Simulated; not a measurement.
## Electronic structure of B2F2H2 in real space

Input file:

```
crystal:
  periodic: [false, false, false]
  atoms:
    - { symbol: F, position_ang: [-1.4741, 0.9509, -0.8097] }
    - { symbol: B, position_ang: [-0.1848, 0.7162, -0.3644] }
    - { symbol: B, position_ang: [0.133, -0.7299, 0.3428] }
    - { symbol: F, position_ang: [1.5814, -0.9974, 0.811] }
    - { symbol: H, position_ang: [-0.96355, -0.74115, -0.06505] }
    - { symbol: H, position_ang: [-0.684, -1.5242, 0.4948] }
basis:
  gaussian: { orbitals: def2-SVP }
hamiltonian:
  xc: b3lyp
relax:
  f_tol: 0.02
  max_steps: 50
output:
  orbitals: {}
```

Launched as:

```sh
dft run input.yaml --threads 1 --pin off --max-ram 2048MiB --backend cpu --events-out ev --progress --plain --runs-dir out
```

The fields are those of the relaxed geometry.

These are results of RKS B3LYP/def2-SVP, not measurements.

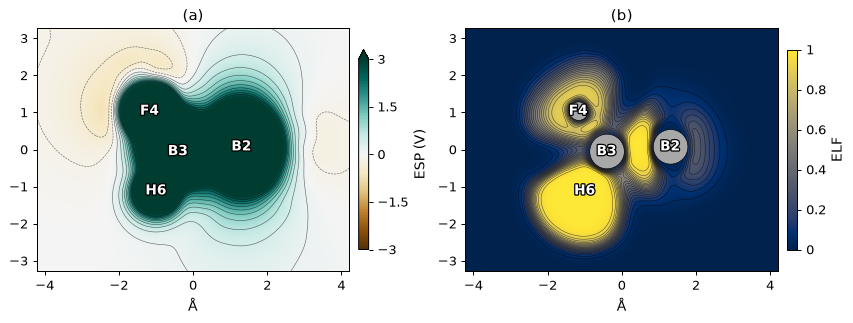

Figure 1. (a) electrostatic potential; (b) electron localisation function on the plane of atoms F4, B3 and H6. Grey discs cover the atomic cores in the ELF map.

Interpret the plot.

- Atoms in the plane: B, F and H.
- B–F (1.33 Å): the ELF peaks at about 0.90 between the atoms: a polar covalent bond.
- B–B (1.72 Å): the ELF peaks at about 1 between the atoms: a shared electron pair.
- B–H (1.22 Å): the ELF climbs to about 1 towards the hydrogen, as it does in any bond to H: a covalent bond by its length.
- The ELF also peaks beside F4, away from the bonds: lone-pair regions.
- In this plane, outside the dense part of the molecule, the potential is most negative (−0.7 V) near F1 and F4.

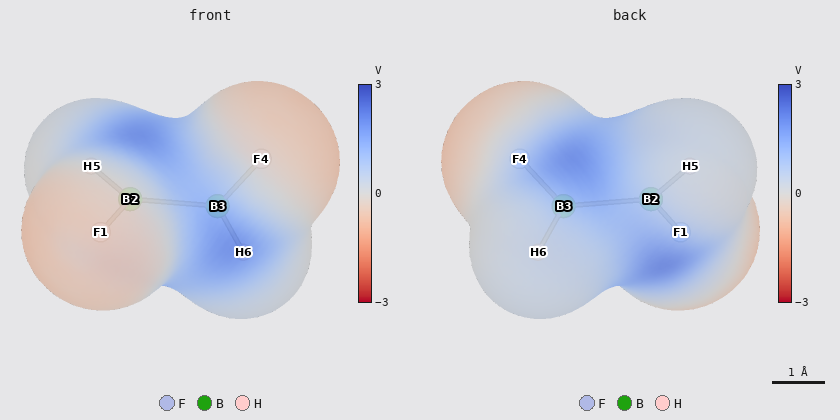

Figure 2. The electrostatic potential painted on the density surface at 0.002 e/bohr³, seen from the front and from behind; red is negative and blue positive.

Which sites attract a positive test charge, and which a negative one?

A positive charge is drawn to the negative regions and a negative charge to the positive ones. The most negative region (about −0.6 V) lies over F1 and F4, the most positive (about +2.0 V) over B2 and B3.

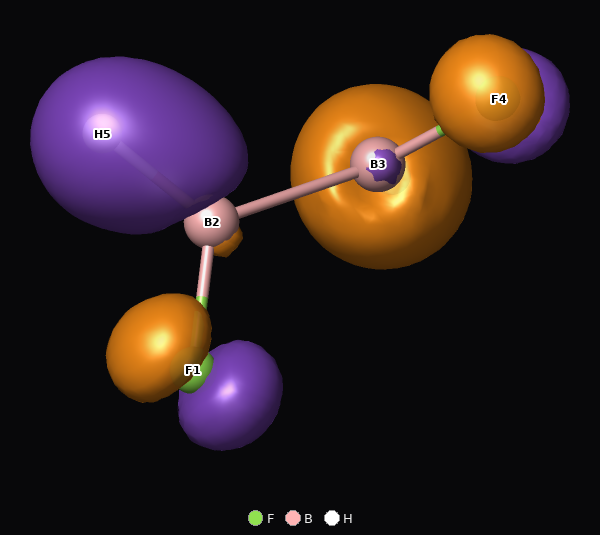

Figure 3. The HOMO−1 at ±0.2 Å⁻³ᐟ² (orange and purple are the two phases), seen at an oblique angle.

What is the character of this orbital?

Its weight (Hirshfeld) is mainly on H6 (about 20 %), H5 (about 20 %), B2 (about 15 %), B3 (about 15 %), F4 (about 15 %) and F1 (about 15 %). Its energy is −10.40 eV.

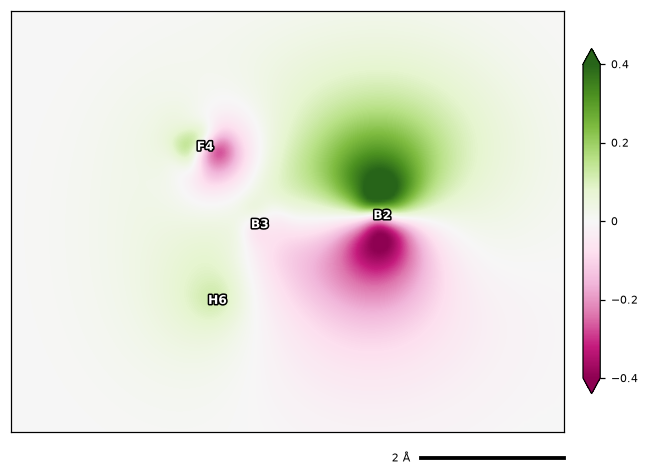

Figure 4. The LUMO on the plane of atoms F4, B3 and H6 (values in Å⁻³ᐟ²; the overall sign is arbitrary).

Describe this orbital and give its energy.

By Hirshfeld shares it lies mainly on B2 (about 35 %), B3 (about 35 %), F1 (about 10 %) and F4 (about 10 %). Its energy is −1.62 eV.

Timing: the B3LYP/def2-SVP relaxation behind this (6 atoms in its input) needed 27 s of wall time on one thread of Intel Xeon Platinum 8488C (Sapphire Rapids), with a peak memory of 0.15 GiB. The host was shared, so the time is rough. The program was a development build.
